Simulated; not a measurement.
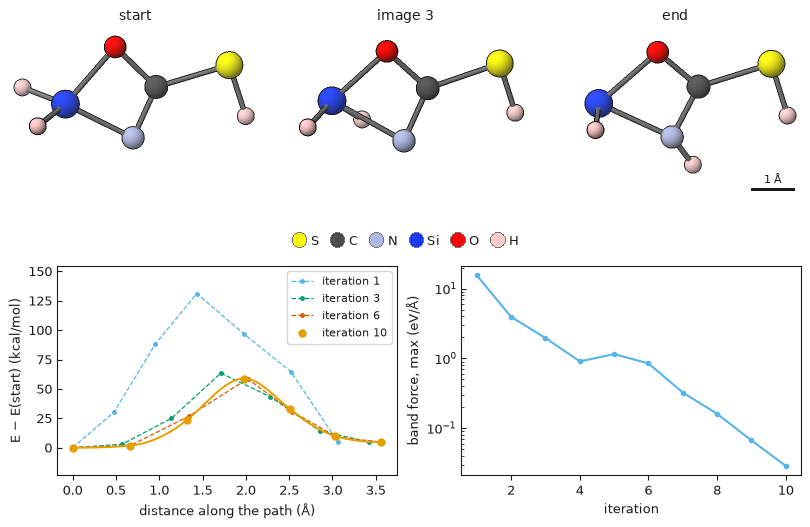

A nudged-elastic-band calculation for CH3NOSSi. Images are numbered from 0 (start) to 6 (end). The plot follows the band through its iterations. The picture is a ball-and-stick view, seen at a tilt.

These are results of UKS BLYP-D4/STO-3G, not measurements. Settings: 5 movable images; climbing image; force threshold 0.05 eV/Å; iteration limit 60; starting path through a guess of the saddle point.

Q: How did the profile develop, and is the result final?

A: The result is final at these settings. The band converged in 10 iterations. The largest component of the band force went from 16 to 0.029 eV/Å. The climbing image converged on the top of the path. Its vibrational analysis gives one imaginary mode (1281i cm⁻¹), as a transition state must have. The first iteration put the highest image at 131.2 kcal/mol. The highest point, image 3, lies 58.8 kcal/mol above the start and 54.0 kcal/mol above the end; the end is at +4.8 kcal/mol relative to the start.

Limits of the set-up: STO-3G is a minimal basis, so the numbers are rough.

Cost: 2.5 min on 1 thread of Arm Neoverse V1, with other jobs on the host, peak memory 0.12 GiB.
